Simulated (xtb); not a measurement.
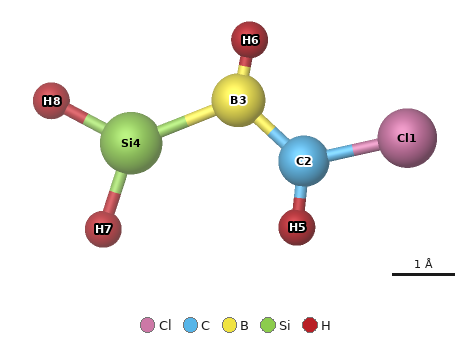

The input geometry (ball-and-stick view, seen on its broad side; atoms are numbered from 1 in the order of the input). Bond lengths as drawn: B–C 1.46 Å, B–H 1.00 Å, B–Si 1.89 Å, C–Cl 1.74 Å, C–H 1.08 Å and H–Si 1.47 to 1.48 Å.

## Calculation of the molecule and its ions of CH4BClSi (part 1 of 2)

CH4BClSi, computed with GFN1-xTB (xtb 6.7.1 later snapshot).

The run did not end well.

Input (geo.gen)
```
8 C
 Cl C B Si H
   1  1     -1.34413200      2.69355500     -0.50551700
   2  2     -0.55777200      1.14405500     -0.47324700
   3  3     -0.23306200      0.40419500      0.74057300
   4  4      0.63174800     -1.26065500      0.47489300
   5  5     -0.35631200      0.83289500     -1.49156700
   6  5     -0.45284000      0.75459000      1.65344000
   7  5      1.05011800     -1.91712500     -0.77788700
   8  5      1.08295800     -2.27609500      1.45071300
```

File xtb.inp
```
$chrg 0
$spin 0
$end
```

Command:
```bash
xtb geo.gen --dipole --vea -I xtb.inp > out.txt 2> xtb.err
```

What the program printed
```
* xtb version 6.7.1
   ID    Z sym.   atoms
    1   17 Cl     1
    2    6 C      2
    3    5 B      3
    4   14 Si     4
    5    1 H      5-8

           -------------------------------------------------
          |                Calculation Setup                |
           -------------------------------------------------

          program call               : xtb geo.gen --dipole --vea -I xtb.inp
          coordinate file            : geo.gen
          omp threads                :                     1

           -------------------------------------------------
          |                 G F N 1 - x T B                 |
           -------------------------------------------------

      * Hamiltonian:
        H0-scaling (s, p, d)           1.850000    2.250000    2.000000
        zeta-weighting                 0.000000
      * Dispersion:
        s8                             2.400000
        a1                             0.630000
        a2                             5.000000
        s9                             0.000000
      * Repulsion:
        kExp                           1.500000
        rExp                           1.000000
      * Coulomb:
        alpha                          2.000000
        third order                    atomic
        anisotropic                    false
      * Halogen bond correction:
        rad-scale                      1.300000
        damping                        0.440000

          ...................................................
          :                      SETUP                      :
          :.................................................:
          :  # basis functions                  36          :
          :  # atomic orbitals                  34          :
          :  # shells                           18          :
          :  # electrons                        22          :
          :  # halogen bonds                     0          :
          :  max. iterations                   250          :
          :  Hamiltonian                  GFN1-xTB          :
          :  restarted?                      false          :
          :  GBSA solvation                  false          :
          :  PC potential                    false          :
          :  electronic temp.          300.0000000     K    :
          :  accuracy                    1.0000000          :
          :  -> integral cutoff          0.2500000E+02      :
          :  -> integral neglect         0.1000000E-07      :
          :  -> SCF convergence          0.1000000E-05 Eh   :
          :  -> wf. convergence          0.2000000E-04 e    :
          :  Broyden damping             0.4000000          :
          :  net charge                          0          :
          :  unpaired electrons                  0          :
          ...................................................

 iter      E             dE          RMSdq      gap      omega  full diag
   1    -11.7877681 -0.117878E+02  0.811E+00    2.20       0.0  T
   2    -11.8062806 -0.185126E-01  0.479E+00    2.19       1.0  T
   3    -11.7872261  0.190546E-01  0.139E+00    1.83       1.0  T
   4    -11.8041319 -0.169058E-01  0.757E-01    2.24       1.0  T
   5    -11.8089334 -0.480153E-02  0.829E-02    2.10       1.0  T
   6    -11.8089442 -0.107461E-04  0.332E-02    2.08       1.1  T
   7    -11.8089547 -0.105726E-04  0.829E-03    2.09       4.3  T
   8    -11.8089552 -0.481391E-06  0.135E-03    2.08      26.3  T
   9    -11.8089552 -0.497573E-08  0.739E-04    2.08      47.9  T
  10    -11.8089552 -0.194136E-08  0.312E-04    2.08     113.5  T
  11    -11.8089552 -0.852966E-09  0.327E-05    2.08    1079.8  T
  12    -11.8089552 -0.775735E-11  0.823E-06    2.08    4297.9  T

   *** convergence criteria satisfied after 12 iterations ***

         #    Occupation            Energy/Eh            Energy/eV
      -------------------------------------------------------------
         1        2.0000           -0.8866752             -24.1277
       ...           ...                  ...                  ...
         5        2.0000           -0.5176596             -14.0862
         6        2.0000           -0.4868824             -13.2487
         7        2.0000           -0.4746869             -12.9169
         8        2.0000           -0.4740003             -12.8982
         9        2.0000           -0.4339068             -11.8072
        10        2.0000           -0.4274736             -11.6321
        11        2.0000           -0.3854403             -10.4884 (HOMO)
        12                         -0.3088544              -8.4044 (LUMO)
        13                         -0.2245521              -6.1104
        14                         -0.2224017              -6.0519
        15                         -0.1953241              -5.3150
        16                         -0.1706951              -4.6448
       ...                                ...                  ...
        34                          1.5711211              42.7524
      -------------------------------------------------------------
                  HL-Gap            0.0765859 Eh            2.0840 eV
             Fermi-level           -0.3471473 Eh           -9.4464 eV

 SCC (total)                   0 d,  0 h,  0 min,  0.010 sec
 SCC setup                      ...        0 min,  0.000 sec (  1.075%)
 Dispersion                     ...        0 min,  0.000 sec (  0.537%)
 classical contributions        ...        0 min,  0.000 sec (  0.098%)
 integral evaluation            ...        0 min,  0.002 sec ( 21.042%)
 iterations                     ...        0 min,  0.004 sec ( 38.779%)
 molecular gradient             ...        0 min,  0.004 sec ( 36.702%)
 printout                       ...        0 min,  0.000 sec (  1.604%)

         :::::::::::::::::::::::::::::::::::::::::::::::::::::
         ::                     SUMMARY                     ::
         :::::::::::::::::::::::::::::::::::::::::::::::::::::
         :: total energy             -11.671892119472 Eh    ::
         :: gradient norm              0.200918259706 Eh/a0 ::
         :: HOMO-LUMO gap              2.084007243843 eV    ::
         ::.................................................::
         :: SCC energy               -11.808955235522 Eh    ::
         :: -> electrostatic           0.006819974893 Eh    ::
         :: repulsion energy           0.139872851119 Eh    ::
         :: dispersion energy         -0.002809735069 Eh    ::
         :: halogen bond corr.         0.000000000000 Eh    ::
         :: add. restraining           0.000000000000 Eh    ::
         :: total charge              -0.000000000000 e     ::
         :::::::::::::::::::::::::::::::::::::::::::::::::::::

           -------------------------------------------------
          |        vertical delta SCC EA calculation        |
           -------------------------------------------------

 iter      E             dE          RMSdq      gap      omega  full diag
   1    -12.0185763 -0.120186E+02  0.268E+00    2.29       0.0  T
   2    -12.0260637 -0.748734E-02  0.159E+00    2.51       1.0  T
   3    -12.0281821 -0.211844E-02  0.111E+00    2.66       1.0  T
   4    -12.0301432 -0.196112E-02  0.630E-01    2.84       1.0  T
   5    -12.0306764 -0.533225E-03  0.662E-01    2.93       1.0  T
   6    -12.0338498 -0.317338E-02  0.639E-01    3.09       1.0  T
   7    -12.0329992  0.850585E-03  0.590E-01    3.06       1.0  T
   8    -12.0281012  0.489799E-02  0.991E-01    2.72       1.0  T
   9    -12.0262567  0.184455E-02  0.132E+00    2.67       1.0  T
  10    -12.0261815  0.751994E-04  0.134E+00    2.66       1.0  T
  11    -12.0301515 -0.396999E-02  0.558E-01    2.84       1.0  T
  12    -12.0321850 -0.203349E-02  0.462E-01    3.00       1.0  T
  13    -12.0341866 -0.200166E-02  0.578E-01    3.09       1.0  T
  14    -12.0404632 -0.627654E-02  0.909E-01    3.19       1.0  T
  15    -12.0586479 -0.181847E-01  0.148E+00    3.26       1.0  T
  16    -12.0606525 -0.200464E-02  0.152E+00    3.26       1.0  T
  17    -12.0528491  0.780343E-02  0.133E+00    3.25       1.0  T
  18    -12.0395828  0.132663E-01  0.877E-01    3.19       1.0  T
  19    -12.0330786  0.650419E-02  0.530E-01    3.06       1.0  T
  20    -12.0317487  0.132994E-02  0.472E-01    2.99       1.0  T
  21    -12.0336008 -0.185211E-02  0.566E-01    3.08       1.0  T
  22    -12.0336983 -0.974774E-04  0.572E-01    3.09       1.0  T
  23    -12.0320378  0.166049E-02  0.478E-01    3.01       1.0  T
  24    -12.0299627  0.207511E-02  0.600E-01    2.83       1.0  T
  25    -12.0263758  0.358689E-02  0.132E+00    2.67       1.0  T
  26    -11.9958665  0.305093E-01  0.401E+00    2.40       1.0  T
  27    -48.9915058 -0.369956E+02  0.330E+01    0.29       1.0  T
  28    -53.2321042 -0.424060E+01  0.341E+01    0.33       1.0  T
  29   -168.5053867 -0.115273E+03  0.754E+01   28.79       1.0  T
  30   -168.5494072 -0.440205E-01  0.745E+01   26.57       1.0  T
  31   -168.7284786 -0.179071E+00  0.712E+01   19.03       1.0  T
  32   -169.1388990 -0.410420E+00  0.659E+01    7.55       1.0  T
  33   -169.2531814 -0.114282E+00  0.649E+01    5.44       1.0  T
  34   -169.2110314  0.421500E-01  0.644E+01    5.14       1.0  T
  35   -183.9614357 -0.147504E+02  0.618E+01    1.86       1.0  T
  36   -167.8927240  0.160687E+02  0.982E+01  107.69       1.0  T
  37   -167.8581986  0.345254E-01  0.120E+02  181.00       1.0  T
  38   -167.8602860 -0.208738E-02  0.148E+02  298.53       1.0  T
  39   -167.8869770 -0.266910E-01  0.172E+02  410.65       1.0  T
  40   -167.9045058 -0.175288E-01  0.186E+02  478.56       1.0  T
  41   -167.9027143  0.179147E-02  0.185E+02  471.84       1.0  T
  42   -167.8797739  0.229404E-01  0.169E+02  393.54       1.0  T
  43   -167.8411962  0.385777E-01  0.142E+02  277.07       1.0  T
  44   -167.8112290  0.299672E-01  0.111E+02  160.66       1.0  T
  45   -167.8741546 -0.629256E-01  0.829E+01   71.90       1.0  T
  46   -167.7064099  0.167745E+00  0.623E+01   17.82       1.0  T
  47    -98.4889059  0.692175E+02  0.447E+01    1.59       1.0  T
  48    -36.4545556  0.620344E+02  0.337E+01    1.73       1.0  T
  49   -163.7131722 -0.127259E+03  0.569E+01   11.76       1.0  T
  50   -173.7863330 -0.100732E+02  0.393E+01    1.02       1.0  T
  51   -188.9407100 -0.151544E+02  0.510E+01    5.03       1.0  T
  52   -189.1337637 -0.193054E+00  0.403E+01    0.81       1.0  T
  53   -194.7802896 -0.564653E+01  0.406E+01    1.83       1.0  T
  54   -169.1122857  0.256680E+02  0.731E+01   22.33       1.0  T
  55   -188.4018018 -0.192895E+02  0.483E+01    7.16       1.0  T
  56   -191.7581308 -0.335633E+01  0.401E+01    0.32       1.0  T
  57   -169.0666314  0.226915E+02  0.628E+01   21.39       1.0  T
  58   -192.9369060 -0.238703E+02  0.410E+01    0.41       1.0  T
  59   -169.1009067  0.238360E+02  0.593E+01   16.29       1.0  T
  60   -192.2035509 -0.231026E+02  0.431E+01    0.65       1.0  T
  61   -191.2123761  0.991175E+00  0.420E+01    0.16       1.0  T
  62   -188.6703584  0.254202E+01  0.458E+01    2.50       1.0  T
  63   -191.6130910 -0.294273E+01  0.420E+01    0.11       1.0  T
  64   -193.0030287 -0.138994E+01  0.429E+01    0.81       1.0  T
  65   -188.7658965  0.423713E+01  0.422E+01    0.07       1.0  T
  66   -184.1474968  0.461840E+01  0.421E+01    0.07       1.0  T
  67    -25.8040278  0.158343E+03  0.241E+01    0.24       1.0  T
  68   -167.9950254 -0.142191E+03  0.657E+01   25.33       1.0  T
  69   -192.6161254 -0.246211E+02  0.408E+01    0.00       1.0  T
  70   -194.3210201 -0.170489E+01  0.399E+01    0.00       1.0  T
  71   -195.3178967 -0.996877E+00  0.387E+01    0.00       1.0  T
  72   -196.3697961 -0.105190E+01  0.392E+01    0.04       1.0  T
  73   -185.0130920  0.113567E+02  0.393E+01    0.13       1.0  T
  74   -196.5817268 -0.115686E+02  0.440E+01    0.03       1.0  T
  75   -194.6820263  0.189970E+01  0.416E+01    0.37       1.0  T
  76   -196.7465097 -0.206448E+01  0.408E+01    0.07       1.0  T
  77   -195.4611664  0.128534E+01  0.399E+01    0.24       1.0  T
  78   -196.1998201 -0.738654E+00  0.389E+01    0.04       1.0  T
  79   -196.5240577 -0.324238E+00  0.444E+01    0.06       1.0  T
  80   -196.5855738 -0.615160E-01  0.416E+01    0.06       1.0  T
  81   -196.1663053  0.419268E+00  0.409E+01    0.03       1.0  T
  82   -196.0056990  0.160606E+00  0.419E+01    0.03       1.0  T
```

Time and hardware: the xtb run behind this (8 atoms in its input) lasted 0.48 s of wall time on one thread of Arm Neoverse N1. The host was shared with other jobs.
